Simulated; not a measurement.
## Electronic structure of CClGeO (SMILES O=[C]=[Ge][Cl]) (doublet) in real space

```yaml
atoms:
  - { symbol: C, position_ang: [0.3694, 0.5159, -0.7982] }
  - { symbol: Cl, position_ang: [-0.9062, -1.2322, 1.2705] }
  - { symbol: Ge, position_ang: [0.2574, 0.6928, 1.2431] }
  - { symbol: O, position_ang: [0.4574, 0.4596, -1.9387] }
```

Geometry: B3LYP-D3(BJ)/def2-SVP.

Level of theory: isolated molecule in a Gaussian basis; Kohn-Sham density functional theory, functional PBE0.

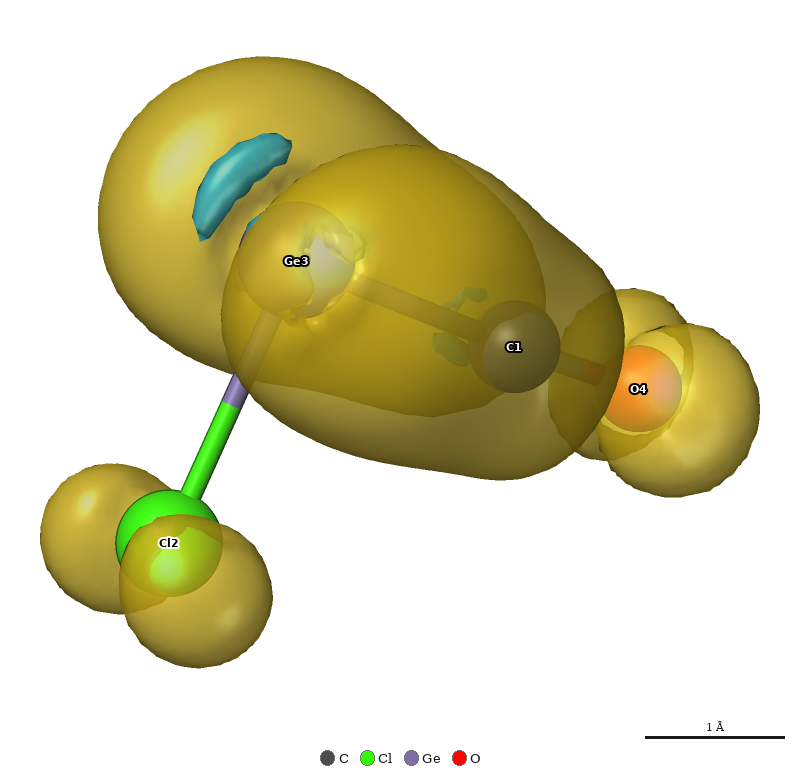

Figure 1. Isosurfaces of the spin density at +0.015 (yellow) and −0.015 e/Å³ (cyan), seen at a tilt.

Which atoms carry the spin?

Answer. The unpaired spin (1 electron) lies mostly on Ge3 (about 0.6), C1 (about 0.2) and O4 (about 0.1), in electrons by Hirshfeld's partition.

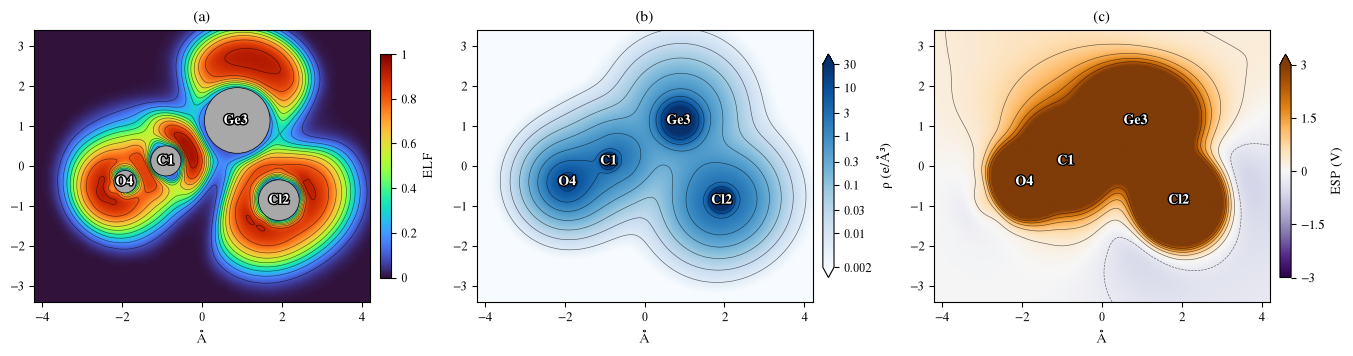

Figure 2. (a) ELF; (b) electron density; (c) electrostatic potential on the molecular plane. Grey discs cover the atomic cores in the ELF map.

Describe what can be read from this map.

Answer. The plane passes through C, Cl, Ge and O nuclei. C–O (1.15 Å): the density is about 4 e/Å³ at the midpoint; the ELF peaks at about 0.85 between the atoms: a short, multiple covalent bond. C–Ge (2.05 Å): ρ is about 0.62 e/Å³ halfway; the ELF peaks at about 0.95 in the valence shell of C, 0.6 Å from its nucleus, and is about 0.50 at the midpoint. Ge–Cl (2.25 Å): ρ is about 0.65 e/Å³ halfway; the ELF peaks at about 0.80 in the valence shell of Cl, 0.8 Å from its nucleus, and is about 0.65 at the midpoint. The ELF also peaks beside Cl2 and O4, away from the bonds: non-bonding electrons, paired or unpaired. In this plane, outside the dense part of the molecule, the potential is most negative (−0.7 V) near Cl2.

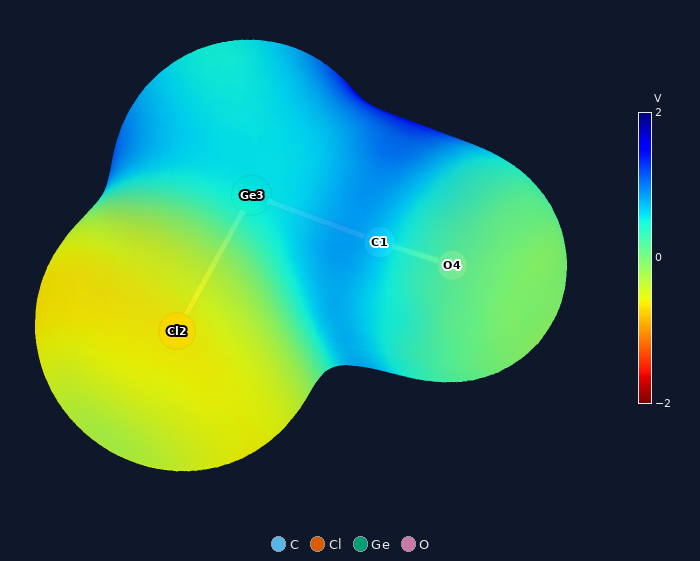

Figure 3. The molecular electrostatic potential painted on the density surface at 0.002 e/bohr³, seen at a tilt; red is negative and blue positive.

Which sites attract a positive test charge, and which a negative one?

Answer. A positive charge is drawn to the negative regions and a negative charge to the positive ones. The most negative region (about −0.7 V) lies over Cl2, the most positive (about +1.8 V) over C1 and Ge3.

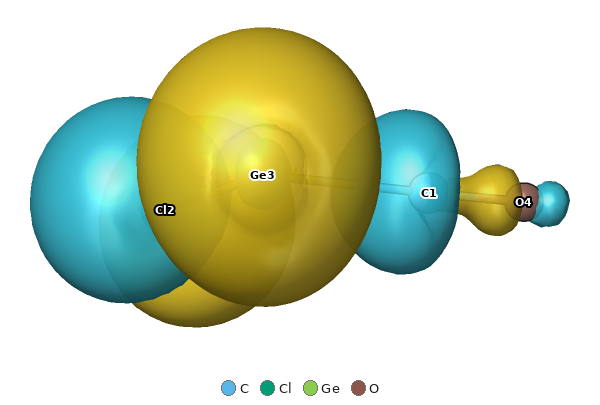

Figure 4. The HOMO−1 (α) at ±0.1 Å⁻³ᐟ² (yellow and cyan are the two phases), seen from one side.

Describe this orbital and give its energy.

Answer. Its weight (Hirshfeld) is mainly on Cl2 (about 50 %), Ge3 (about 40 %) and C1 (about 5 %); it is symmetric in the molecular plane (an in-plane orbital: σ, lone-pair or in-plane π type). Its energy is −8.45 eV.

Time and hardware: the run behind this (4 atoms in its input) took 29 s of wall time on one thread of Intel Xeon at 2.5 GHz (Skylake/Cascade Lake). Launch command: `dft run input.yaml --threads 1 --pin off --max-ram 2610MiB --events-out events.jsonl --progress --plain --runs-dir runs`. The host was shared with other jobs. The program was a development build.
